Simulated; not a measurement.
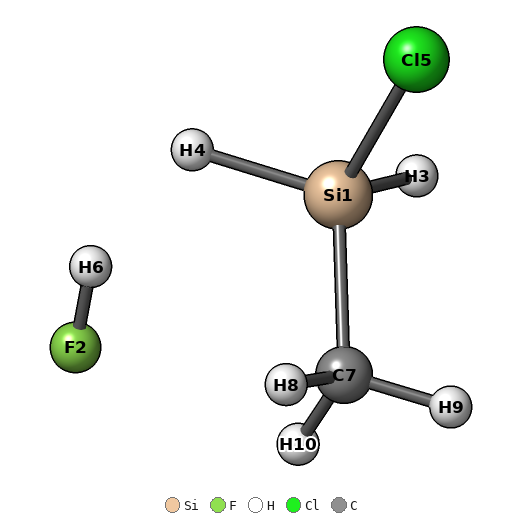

Harmonic vibrations computed with RKS PBE0-D4/def2-TZVP at a stationary point of the same level.

Minimum or transition state?

Answer. A minimum: no imaginary frequency, and the lowest mode lies at 26 cm⁻¹.

How many vibrational modes are there, and where do they lie?

Answer. 24 modes: 26, 63, 97, 169, 199, 306, 357, 493, 537, 698, 735, 777, 884, 942, 956, 1281, 1443, 1446, 2155, 2254, 3055, 3144, 3150, 4000 cm⁻¹.

Timing: the PBE0-D4/def2-TZVP vibrational analysis behind this (10 atoms in its input) took 2.5 min on 3 threads of Intel Xeon at 2.3 GHz. The host was shared, and the program was a development build.
